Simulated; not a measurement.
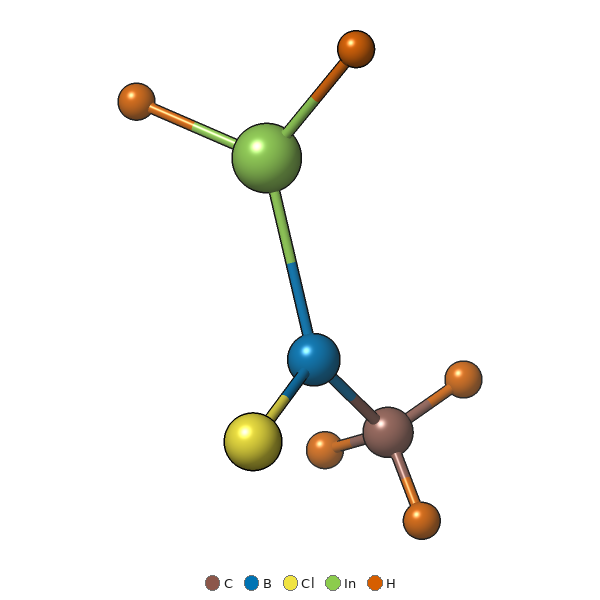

The structure as it stands in the input.

The calculation was set up as follows.

```yaml
crystal:
  periodic: [false, false, false]
  atoms:
    - {symbol: C, position_ang: [0.370621, 1.168406, -0.917703]}
    - {symbol: B, position_ang: [0.606961, -0.008541, 0.070137]}
    - {symbol: Cl, position_ang: [2.277782, -0.452953, 0.439284]}
    - {symbol: In, position_ang: [-0.961189, -1.305762, 1.060000]}
    - {symbol: H, position_ang: [1.233698, 1.826598, -1.043148]}
    - {symbol: H, position_ang: [0.159137, 0.713995, -1.897373]}
    - {symbol: H, position_ang: [-0.514047, 1.761466, -0.671374]}
    - {symbol: H, position_ang: [-1.581547, -2.746484, 0.324645]}
    - {symbol: H, position_ang: [-1.591406, -0.956727, 2.635531]}
basis:
  gaussian: {orbitals: def2-SVP}
hamiltonian: {xc: {name: r2SCAN}}
correlation: {method: rpa}
md: {timestep: 1 fs, n_steps: 30, ensemble: nvt_langevin, temperature: 1500, initial_velocities: maxwell_boltzmann, friction: 0.01, seed: 474}
```

Command:

```sh
dft run in.yaml --threads 2 --pin off --events-out ev --progress --plain --max-ram 20480MiB --backend cpu
```

Output:

```
Error: forces are implemented only for Hartree–Fock and Kohn–Sham states of molecules, for MP2, coupled cluster and FCI on these and for active spaces without a correction or with SC-NEVPT2: ask for no forces
```

The input was rejected before any iteration.

Cost: the run behind this (9 atoms in its input) lasted 0.05 s of wall time on 2 threads of AMD EPYC 7R13. The host was shared with other jobs. The program was a development build.
